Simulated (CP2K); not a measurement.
**C3H10OSi (trimethylsilanol): PM3**

What is the vertical ionisation energy of C3H10OSi (trimethylsilanol) at PM3? 

Program for the calculation: CP2K 2026.2.

10 further runs of the same task are left out: 5 that didn't finish, 5 set aside as unsound or not needed.

### 1 The system as given

C3H10OSi: 15 atoms, total charge 0, spin state singlet. SMILES: `C[Si](C)(C)O`. The shape is that of a PBE0-D4/def2-TZVP optimisation. This is one conformer, not always the lowest.

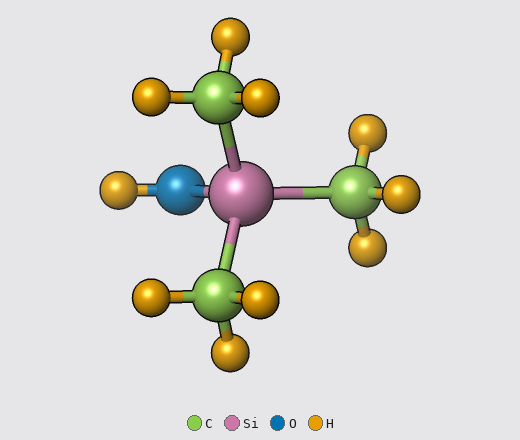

The structure, seen from a chosen angle (carbon green, silicon pink, oxygen blue, hydrogen amber).

### 2 A single-point energy at PM3

Input file molecule.xyz:

```xyz
15

C     -1.759880     0.191150     0.071540
Si     0.089930     0.200980    -0.204700
C      0.959910     0.370300     1.442320
C      0.639300    -1.339490    -1.093220
O      0.516200     1.448090    -1.213440
H     -2.095970     1.106050     0.568270
H     -2.057470    -0.651720     0.702020
H     -2.296730     0.107790    -0.876880
H      0.664600     1.288070     1.959260
H      2.044780     0.393380     1.311290
H      0.718200    -0.468650     2.101280
H      0.405110    -2.234400    -0.510590
H      1.717690    -1.322690    -1.268870
H      0.142180    -1.426990    -2.062380
H      0.312140     2.338130    -0.925910
```

Input file molecule.inp:

```
&GLOBAL
 PROJECT molecule
 RUN_TYPE ENERGY
 PRINT_LEVEL MEDIUM
&END GLOBAL

&FORCE_EVAL
 METHOD QS
 &DFT
  CHARGE 0
  MULTIPLICITY 1
  &QS
   METHOD PM3
   EPS_DEFAULT 1.0E-10
   &SE
    &COULOMB
     CUTOFF [angstrom] 50
     RC_RANGE [angstrom] 0
    &END COULOMB
    &EXCHANGE
     CUTOFF [angstrom] 50
     RC_RANGE [angstrom] 0
    &END EXCHANGE
   &END SE
  &END QS
  &POISSON
   PERIODIC NONE
   POISSON_SOLVER ANALYTIC
  &END POISSON
  &SCF
   SCF_GUESS ATOMIC
   EPS_SCF 1.0E-06
   MAX_SCF 30
   &OT ON
    MINIMIZER DIIS
    PRECONDITIONER FULL_ALL
   &END OT
   &OUTER_SCF
    EPS_SCF 1.0E-06
    MAX_SCF 5
   &END OUTER_SCF
  &END SCF
  &PRINT
   &MOMENTS
    PERIODIC F
    REFERENCE COM
    MAX_MOMENT 1
   &END MOMENTS
   &MO_CUBES
    NLUMO 5
    NHOMO -1
    WRITE_CUBE F
   &END MO_CUBES
   &HIRSHFELD OFF
   &END HIRSHFELD
  &END PRINT
 &END DFT
 &SUBSYS
  &CELL
   ABC [angstrom] 16.3 16.6 16.2
   PERIODIC NONE
  &END CELL
  &TOPOLOGY
   COORD_FILE_NAME molecule.xyz
   COORD_FILE_FORMAT XYZ
   &CENTER_COORDINATES
   &END CENTER_COORDINATES
  &END TOPOLOGY
 &END SUBSYS
&END FORCE_EVAL
```

Command:

```
$ OMP_NUM_THREADS=1 cp2k.psmp -i molecule.inp -o molecule.out
```

Standard output:

```text
CP2K| version string:                                       CP2K version 2026.2
[...]
 GLOBAL| Method name                                                        CP2K
[...]
 GLOBAL| Run type                                                         ENERGY
[...]
                             - Atoms:                                         15
[...]
                             - Spherical basis functions:                     30
[...]
 Number of electrons:                                                         32
[...]
     1 OT DIIS     0.15E+00    0.0     0.32428215       -25.7112141396 -2.57E+01
[...]
     8 OT DIIS     0.15E+00    0.0     0.00000038       -32.2883362955 -5.27E-10
  *** SCF run converged in     8 steps ***
  Core-core repulsion energy [eV]:                           2316.34824011888668
  Core Hamiltonian energy [eV]:                             -1346.01387329752038
  Two-electron integral energy [eV]:                        -3697.88935969605245
  Electronic energy [eV]:                                   -3194.95855314554683
  Total energy [eV]:                                         -878.61031302665992
  Atomic reference energy [eV]:                               873.66137622561394
  Heat of formation [kcal/mol]:                              -114.12520285968461
[...]
 SE_DIPOLE| Moment [Debye]          0.61230599      -0.00777470      -1.21233553
 SE_DIPOLE| Derivative [a.u.]       0.00000000       0.00000000       0.00000000
 *** WARNING in qs_scf_post_se.F:140 :: Printing of MO cube files not ***
 *** implemented for Semi-Empirical method.                           ***
 ENERGY| Total FORCE_EVAL ( QS ) energy [hartree]            -32.288336295508472
[...]
```

Run time: 1.5 s. Hardware: 1 thread of Intel Xeon Platinum 8488C (Sapphire Rapids), shared host; peak memory 0.19 GiB.

### 3 The doublet cation at the same level

molecule.xyz is that of step 2.

Input file qs.inp:

```
&GLOBAL
    PROJECT_NAME qs
    RUN_TYPE ENERGY
    PRINT_LEVEL MEDIUM
&END GLOBAL
&FORCE_EVAL
    METHOD QS
    &DFT
        CHARGE 1
        MULTIPLICITY 2
        UNRESTRICTED_KOHN_SHAM T
        &QS
            METHOD PM3
            EPS_DEFAULT 1.0E-10
            &SE
                &COULOMB
                    CUTOFF [angstrom] 50
                    RC_RANGE [angstrom] 0
                &END COULOMB
                &EXCHANGE
                    CUTOFF [angstrom] 50
                    RC_RANGE [angstrom] 0
                &END EXCHANGE
            &END SE
        &END QS
        &POISSON
            PERIODIC NONE
            POISSON_SOLVER ANALYTIC
        &END POISSON
        &SCF
            SCF_GUESS ATOMIC
            EPS_SCF 1.0E-06
            MAX_SCF 30
            &OT
                MINIMIZER DIIS
                PRECONDITIONER FULL_ALL
            &END OT
            &OUTER_SCF
                EPS_SCF 1.0E-06
                MAX_SCF 5
            &END OUTER_SCF
        &END SCF
        &PRINT
            &MOMENTS
                PERIODIC F
                REFERENCE COM
                MAX_MOMENT 1
            &END MOMENTS
            &MO_CUBES
                NLUMO 5
                NHOMO -1
                WRITE_CUBE F
            &END MO_CUBES
            &HIRSHFELD OFF
            &END HIRSHFELD
        &END PRINT
    &END DFT
    &SUBSYS
        &CELL
            ABC 16.3 16.6 16.2
            PERIODIC NONE
        &END CELL
        &TOPOLOGY
            COORD_FILE_NAME molecule.xyz
            COORD_FILE_FORMAT XYZ
            &CENTER_COORDINATES
            &END CENTER_COORDINATES
        &END TOPOLOGY
    &END SUBSYS
&END FORCE_EVAL
```

Command:

```
$ OMP_NUM_THREADS=1 cp2k.psmp qs.inp > qs.out
```

Standard output:

```text
CP2K| version string:                                       CP2K version 2026.2
[...]
 GLOBAL| Method name                                                        CP2K
[...]
 GLOBAL| Run type                                                         ENERGY
[...]
                             - Atoms:                                         15
[...]
                             - Spherical basis functions:                     30
[...]
 Number of electrons:                                                         16
[...]
     1 OT DIIS     0.15E+00    0.0     0.16988779       -25.4140987653 -2.54E+01
[...]
    23 OT DIIS     0.15E+00    0.0     0.00000068       -31.9383673543 -1.70E-09
  *** SCF run converged in    23 steps ***
  Core-core repulsion energy [eV]:                           2316.34824011888668
  Core Hamiltonian energy [eV]:                             -1314.90589999151553
  Two-electron integral energy [eV]:                        -3741.05902791393146
  Electronic energy [eV]:                                   -3185.43541394848125
  Total energy [eV]:                                         -869.08717382959458
  Atomic reference energy [eV]:                               873.66137622561394
  Heat of formation [kcal/mol]:                               105.48362150364093
[...]
 SE_DIPOLE| Moment [Debye]          0.91995074      -1.64871183      -1.61127950
 SE_DIPOLE| Derivative [a.u.]       0.00000000       0.00000000       0.00000000
 *** WARNING in qs_scf_post_se.F:140 :: Printing of MO cube files not ***
 *** implemented for Semi-Empirical method.                           ***
 ENERGY| Total FORCE_EVAL ( QS ) energy [hartree]            -31.938367354301135
[...]
```

Run time: 2 s. Hardware: 1 thread of Intel Xeon Platinum 8488C (Sapphire Rapids), shared host; peak memory 0.19 GiB.

### 4 Summary of results

At PM3:

| quantity | value |
| --- | --- |
| singlet C3H10OSi: total energy | -32.28834 Eh |
| singlet C3H10OSi: dipole moment | 1.36 D |
| singlet C3H10OSi: heat of formation | -114.1 kcal/mol |
| doublet cation: total energy | -31.93837 Eh |
| doublet cation: heat of formation | 105.5 kcal/mol |
| vertical ionisation energy (to the doublet cation) | 9.523 eV |

Removing an electron at fixed nuclei costs 9.52 eV (220 kcal/mol).
